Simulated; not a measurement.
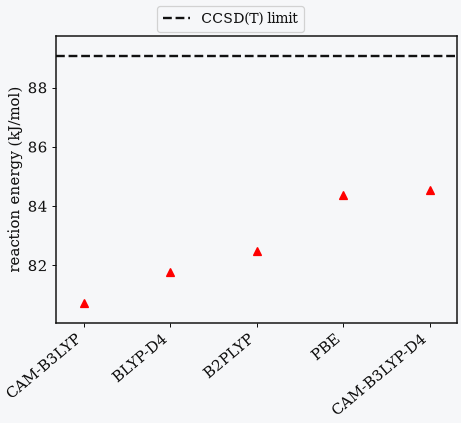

Electronic reaction energy of C₂H₈B₂O (BCB(C)O) + HCl (Cl) → CH₄BCl (BCCl) + CH₅BO (CBO) (SMILES in brackets) at several levels (functionals in def2-TZVPP unless a basis is named), isolated molecules at PBE0-D4 triple-zeta geometries, minima by their frequencies, no zero-point or thermal terms. The line is frozen-core CCSD(T) at the basis limit (MP2 extrapolated from triple and quadruple zeta, plus CCSD(T) less MP2 in a smaller set). B2PLYP holds a correlation term that converges slowly with the basis, so part of the distance to the limit is basis error. No dispersion term is added to CAM-B3LYP, B2PLYP and PBE.

Q: Which level comes closest to the line (CCSD(T) limit), and which misses most?

A: Closest CAM-B3LYP-D4 (84.6 kJ/mol), against 89.1 kJ/mol; farthest CAM-B3LYP (80.7 kJ/mol).

Q: What do zero-point energy and temperature add?

A: Zero-point change 3.2 kJ/mol; at 298.15 K and 1 bar the CCSD(T) limit plus thermal terms gives an enthalpy of reaction of 89.8 and a free energy of 85.6 kJ/mol (harmonic PBE0-D4 modes, ideal gas).

Note: one conformer of each flexible molecule.
